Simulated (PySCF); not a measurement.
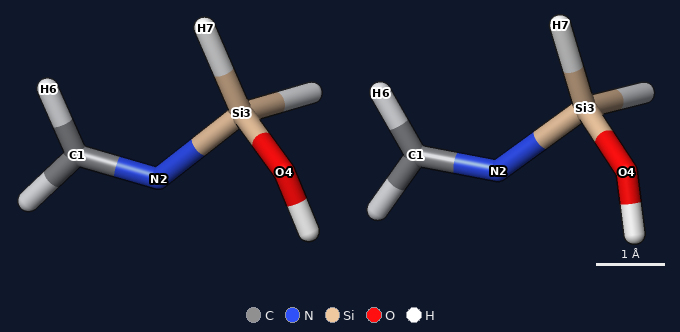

Two geometries of CH$_{5}$NOSi, drawn at one scale. One is the start of a relaxation, the other its converged end. Style: stick. Shown at a tilt.

Method: PySCF, PBE0-D3(BJ)/def2-SVP geometry optimisation, gas phase. 

Question: Which one is relaxed?

Answer: The left one is the relaxed one. The start comes from GFN2-xTB. Its atoms were then displaced at random by about 0.01 Å. Over 12 geometry steps the energy falls by 23.0 kJ/mol. An H atom moves most after the best rigid fit: 0.29 Å. Largest moves by element: H 0.29 Å, N 0.16 Å, O 0.11 Å, Si 0.10 Å, C 0.03 Å. Some distances before and after: O–Si 1.589 → 1.658 Å, H–Si 1.453 → 1.493 Å, H–O 0.927 → 0.962 Å, C–H 1.087 → 1.113 Å. Among the angles between lasting bonds that change: C–N–Si 135.3° → 125.5°, Si–O–H 122.8° → 116.1°, N–Si–H 117.9° → 113.0°. Cost: 25 s on 1 thread of Arm Neoverse V1, with other jobs on the host.
